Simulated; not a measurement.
H$_{5}$NOSi

```xyz
8

N    -1.0215    0.4543   -0.5666
Si    0.5176    0.1254    0.1500
O     1.7970    0.3856   -0.9213
H    -1.3188   -0.0642   -1.3970
H    -1.3359    1.4259   -0.6224
H     0.5631   -1.3159    0.5919
H     0.6047    1.0474    1.3355
H     2.5842   -0.1627   -0.7571
```

Level of theory: RKS PBE/def2-SVP.

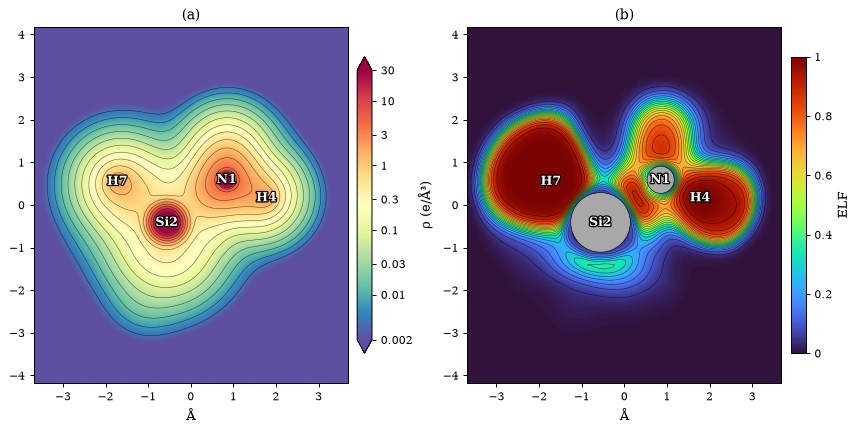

Figure 1. (a) total electron density; (b) ELF on the plane of atoms N1, Si2 and H7. Grey discs cover the atomic cores in the ELF map.

Interpret the plot.

Atoms in the plane: N, Si and H. Si–N (1.73 Å): ρ at the midpoint is about 1.1 e/Å³; the ELF peaks at about 0.90 between the atoms (a polar covalent bond). N–H (1.02 Å): ρ is about 2.7 e/Å³ halfway; the ELF climbs to about 1 towards the hydrogen, as it does in any bond to H (a covalent bond by its length). Si–H (1.50 Å): the density is about 0.76 e/Å³ at the midpoint; the ELF climbs to about 1 towards the hydrogen.

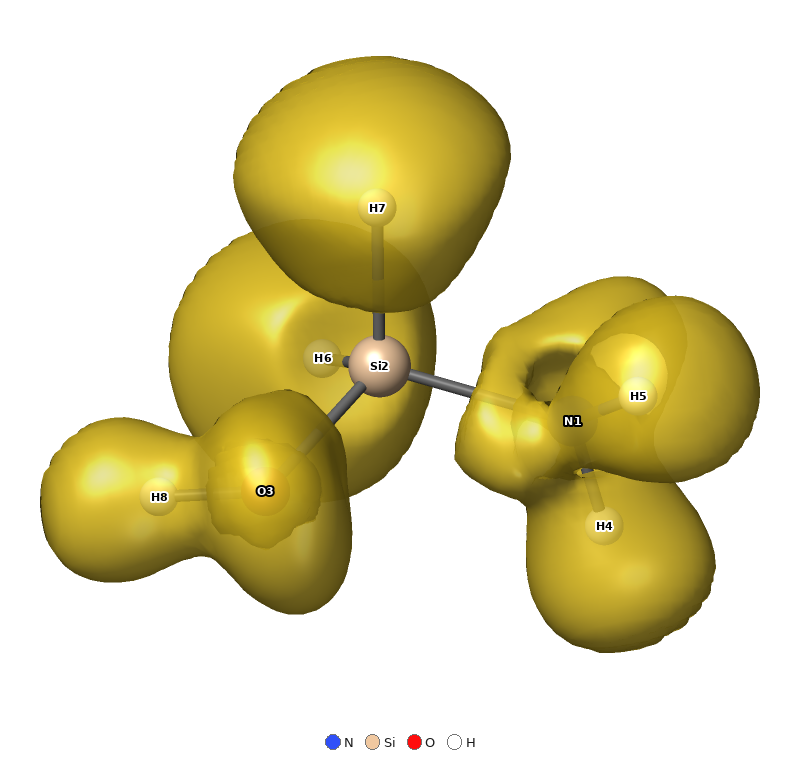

Figure 2. Isosurface of the electron localisation function at 0.75 (yellow), seen across its widest extent. Core shells and regions of very low density are left out.

Describe the localisation domains.

The ELF exceeds this value in two regions around hydrogen nuclei, one joined region spread over several atoms (H, N), in which their bonds and any lone pairs are merged and one joined region spread over several atoms (H, O), in which their bonds and any lone pairs are merged. Profiles from the grid: Si–O (1.69 Å): the ELF peaks at about 0.85 between the atoms (a polar covalent bond).

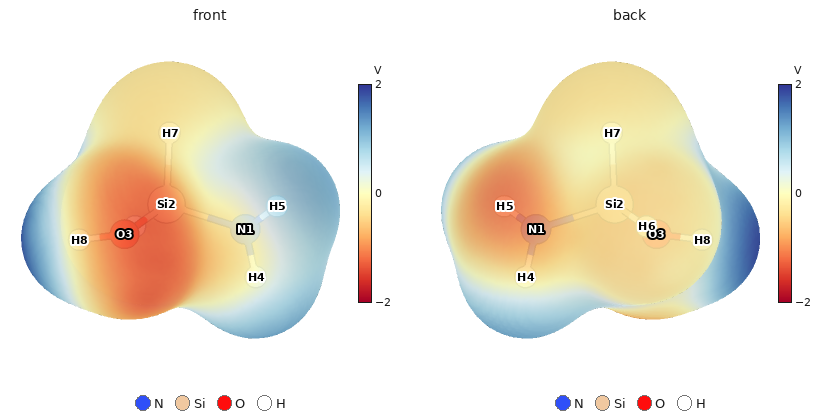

Figure 3. The molecular electrostatic potential painted on the density surface at 0.001 e/bohr³, seen from the front and from behind; the colour scale runs from red (negative) to blue (positive).

Describe the electrostatic potential map.

The most negative region (about −1.3 V) lies over O3, the most positive (about +1.8 V) over H8. O3 is a likely acceptor of a hydrogen bond.

Time and hardware: the PBE/def2-SVP relaxation behind this (8 atoms in its input) took 31 s (wall time) on one thread of Arm Neoverse V1, with a peak memory of 0.13 GiB. Launch command: `dft run input.yaml --threads 1 --pin off --max-ram 2048MiB --backend cpu --events-out ev --progress --plain --runs-dir out`. The host was shared, so the time is rough. The program was a development build.
